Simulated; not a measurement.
# AlClF2: one candidate of a structure search

Aim: relax a trial structure of AlClF2 and see where it ends.

Method: DFT PBE, scalar-relativistic, plane waves, PAW.

1 further run of the same task is left out (it didn't finish).

**1. The system as given**

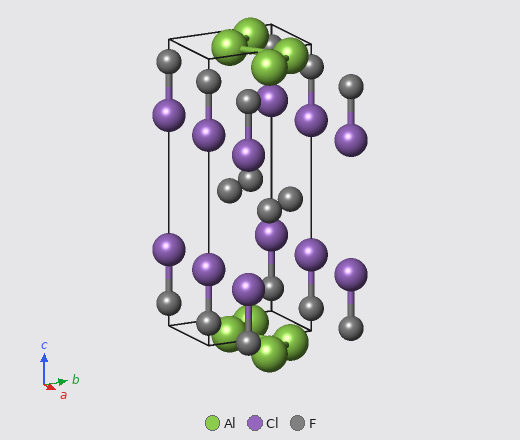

Start, viewed slightly off an axis; aluminium green, chlorine purple, fluorine grey. 2×1×1 cells are drawn. Atoms on the faces are drawn again on the opposite ones.

As a file:

```cif
data_structure
_symmetry_space_group_name_H-M 'P 1'
_symmetry_Int_Tables_number 1
_cell_length_a 4.2790
_cell_length_b 4.2790
_cell_length_c 8.4339
_cell_angle_alpha 90.000
_cell_angle_beta 90.000
_cell_angle_gamma 120.000
_cell_volume 133.74
loop_
_atom_site_label
_atom_site_type_symbol
_atom_site_fract_x
_atom_site_fract_y
_atom_site_fract_z
_atom_site_occupancy
Al1 Al 0.33333 0.66667 0.00000 1
Al2 Al 0.66667 0.33333 0.00000 1
Cl1 Cl 0.00000 0.00000 0.73450 1
Cl2 Cl 0.00000 0.00000 0.26550 1
F1 F 0.33333 0.66667 0.50000 1
F2 F 0.66667 0.33333 0.50000 1
F3 F 0.00000 0.00000 0.92148 1
F4 F 0.00000 0.00000 0.07852 1
```

A structure generator made this guess: random cell by space group and Wyckoff sites (P6/mmm, No. 191). Its size is a rough estimate.

**2. A first look at the guess**

File input.yaml:

```yaml
crystal:
  lattice:
    - [4.27903567, 0.0, 0.0]
    - [-2.13951784, 3.7057536, 0.0]
    - [0.0, 0.0, 8.43389644]
  atoms:
    - { symbol: Al, position: [0.33333333, 0.66666667, 0.0] }
    - { symbol: Al, position: [0.66666667, 0.33333333, 0.0] }
    - { symbol: Cl, position: [0.0, 0.0, 0.73449951] }
    - { symbol: Cl, position: [0.0, 0.0, 0.26550049] }
    - { symbol: F, position: [0.33333333, 0.66666667, 0.5] }
    - { symbol: F, position: [0.66666667, 0.33333333, 0.5] }
    - { symbol: F, position: [0.0, 0.0, 0.92147511] }
    - { symbol: F, position: [0.0, 0.0, 0.07852489] }
basis:
  ecutwfc: 420
kpoints:
  mp_grid: { grid: [6, 6, 2] }
hamiltonian:
  xc: pbe
scf:
  occupations: { method: gaussian, width: 0.1 }
  lower_state_search: "off"
output:
  forces: true
  stress: true
  eigenvalues: true
```

Launch:

```console
$ dft run input.yaml --threads 1 --pin off --max-ram 2560MiB --backend cpu --events-out ev --progress --plain --runs-dir out
```

Standard output (excerpt; [...] marks lines left out):

```text
Warning: RAYON_NUM_THREADS=1 ignored (pool sized by the plan → 1); use --threads N
[...]
Pseudopotentials: kind: paw
Pseudopotential: Al, paw, valence charge 3, recommended cutoff 420 eV (normal), Al.paw
Pseudopotential: Cl, paw, valence charge 7, recommended cutoff 420 eV (normal), Cl.paw
Pseudopotential: F, paw, valence charge 7, recommended cutoff 420 eV (normal), F.paw
Functional definition: PBE
[...]
Crystal: 8 atoms, lattice volume = 133.737 Å³
Basis set: ecut = 420 eV, 2615 PW (Γ), exchange–correlation on 60×60×120 points (8 copies of the dense FFT grid, shifted against one another)
Bands: 32, of which v1, the nominal top of the filled ones, is band 24 counted from 1 (23 counted from 0)
Symmetry: 24 space group operations
[...]
Entropy (-TS):   -0.044331 eV (-5.541 meV/atom)
Fermi energy:    3.030331 eV
[...]
--- Forces (eV/Å), atoms counted from 1 ---
  atom   1  Al     0.00000000    -0.00000000     0.00000000
  atom   2  Al    -0.00000000     0.00000000     0.00000000
  atom   3  Cl    -0.00000000     0.00000000    -8.20007889
  atom   4  Cl     0.00000000    -0.00000000     8.20007889
  atom   5  F      0.00000000    -0.00000000     0.00000000
  atom   6  F     -0.00000000     0.00000000     0.00000000
  atom   7  F      0.00000000    -0.00000000   -20.39593316
  atom   8  F      0.00000000     0.00000000    20.39593316
[...]
--- Stress (GPa, compression-positive) ---
       15.249137      -0.000000       0.000000
       -0.000000      15.249137      -0.000000
        0.000000      -0.000000      75.348543
  P = ⅓ Tr σ = 35.2823 GPa (352.823 kbar)
--- Band table (eV; the first three rows and the last of 14) ---
[...]
```

It took 4.4 s on 1 thread of Arm Neoverse V2, shared host; peak memory 0.36 GiB.

From the probe: pressure 35.3 GPa, largest force 20.40 eV/Å, gap on this mesh none (metal). A cheap, loose relaxation comes first.

**3. Spin check on a coarse mesh**

input.yaml: that of step 2 with these lines changed.

```diff
@@ -10,6 +10,6 @@
     - { symbol: Cl, position: [0.0, 0.0, 0.26550049] }
-    - { symbol: F, position: [0.33333333, 0.66666667, 0.5] }
-    - { symbol: F, position: [0.66666667, 0.33333333, 0.5] }
-    - { symbol: F, position: [0.0, 0.0, 0.92147511] }
-    - { symbol: F, position: [0.0, 0.0, 0.07852489] }
+    - { symbol: F, position: [0.33333333, 0.66666667, 0.5], spin: 1.0 }
+    - { symbol: F, position: [0.66666667, 0.33333333, 0.5], spin: 1.0 }
+    - { symbol: F, position: [0.0, 0.0, 0.92147511], spin: 1.0 }
+    - { symbol: F, position: [0.0, 0.0, 0.07852489], spin: 1.0 }
 basis:
@@ -27 +27,4 @@
   eigenvalues: true
+  populations: true
+magnetization:
+  spin_polarized: true
```

Launch:

```console
$ dft run input.yaml --threads 1 --pin off --max-ram 2560MiB --backend cpu --events-out ev --progress --plain --runs-dir out
```

Standard output (excerpt; [...] marks lines left out):

```text
[...]
SCF converged after 19 iterations
Magnetization: 1.2068 μB (24.6034 up, 23.3966 down)
Absolute magnetization: 1.3481 μB (∫|ρ↑−ρ↓|, with the PAW one-centre terms)
Spin contamination: 0.0581 ħ² per cell (⟨S²⟩ above its minimum at these occupations)
[...]
Free energy (F): -6445.632548 eV
[...]
E sigma→0 (E₀):  -6445.623300 eV
Entropy (-TS):   -0.018495 eV (-2.312 meV/atom)
Fermi energy:    3.149275 eV
[...]
  P = ⅓ Tr σ = 35.4704 GPa (354.704 kbar)
--- Band table (eV; the first three rows and the last of 28) ---
[...]
--- Löwdin populations: 8 sites ---
  site symbol       q [e]    m [muB]
     0     Al      2.7523    -0.0044
     1     Al      2.7523    -0.0044
     2     Cl      6.6169    -0.0143
     3     Cl      6.6169    -0.0143
     4      F      7.3222     0.6319
     5      F      7.3222     0.6319
     6      F      7.1393    -0.0040
     7      F      7.1393    -0.0040
  spilling = 0.007053 (of n_electrons = 48.000000)
```

It took 14 s on 1 thread of Arm Neoverse V2, shared host; peak memory 0.41 GiB.

By site:

| atom | moment in the atom's sphere (μB) | Löwdin electrons |
| --- | --- | --- |
| Al1 | 0.00 | 2.75 |
| Al2 | 0.00 | 2.75 |
| Cl3 | 0.00 | 6.62 |
| Cl4 | 0.00 | 6.62 |
| F5 | 0.63 | 7.32 |
| F6 | 0.63 | 7.32 |
| F7 | 0.00 | 7.14 |
| F8 | 0.00 | 7.14 |

The Löwdin counts miss 0.34 of the 48 electrons, which the atomic orbitals do not span, so they are no charges.

The same cell is solved with trial moments on F. The largest site moment that stays is 0.63 μB and the cell's total 1.21 μB. The workflow keeps spin only above 0.25 μB on a site, so spin is kept from here on.

(Part 1 of 3 ends here.)
